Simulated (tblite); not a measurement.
# C8H10N2Si: the cost of one run

The runs use tblite 0.8.0 and PySCF 2.14.0, with density-fitted response routines of our own; the level of theory stands in each step. All values are computed, except where a source is named. Atoms are numbered from 0 throughout.

### 1 The starting structure

21 atoms, charge 0, multiplicity 1; geometry from: force field or distance geometry start.

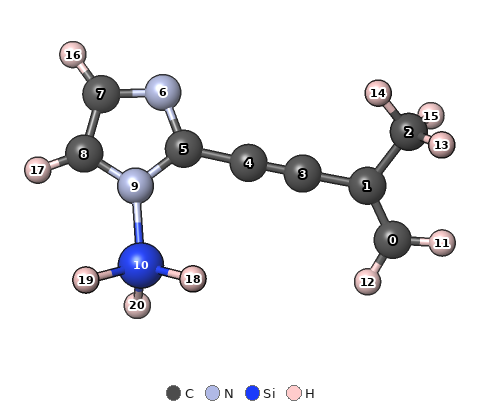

As it starts; carbon dark grey, nitrogen light blue, silicon blue, hydrogen pink, atoms numbered; sticks join atoms by distance.

### 2 Optimising the geometry with GFN2-xTB

Job settings and geometry (Å):

```
{"job": {"kind": "relax", "xc": "GFN2-xTB", "basis": "xTB"}, "charge": 0, "multiplicity": 1}
C      3.094500    -1.627500     0.088300
C      2.661000    -0.394500     0.208000
C      3.657200     0.677800     0.578700
C      1.300600     0.022500     0.031800
C      0.161100     0.380400    -0.105000
C     -1.192800     0.837900    -0.311700
N     -1.484600     2.104100    -0.648900
C     -2.816800     2.213000    -0.748700
C     -3.354900     0.971300    -0.473300
N     -2.343200     0.150800    -0.201000
Si    -2.453100    -1.580800     0.222400
H      4.148200    -1.811300     0.252800
H      2.471000    -2.478200    -0.153500
H      4.264500     0.324900     1.418900
H      3.054100     1.591700     0.899800
H      4.256600     0.966100    -0.300700
H     -3.317900     3.135200    -1.012500
H     -4.404500     0.723000    -0.475300
H     -1.443700    -1.984300     1.213600
H     -3.748100    -1.755900     0.932400
H     -2.517900    -2.449200    -0.952500
```

The run is started by

```sh
OMP_NUM_THREADS=1 python probes_run.py task.json out
```

One launch serves the whole session: the jobs run in the order shown.

**Question.** How long does this first job take on 1 thread of Arm Neoverse V2, shared host, and how much memory does it need?

About 1.6 s, with a peak of 0.18 GiB.
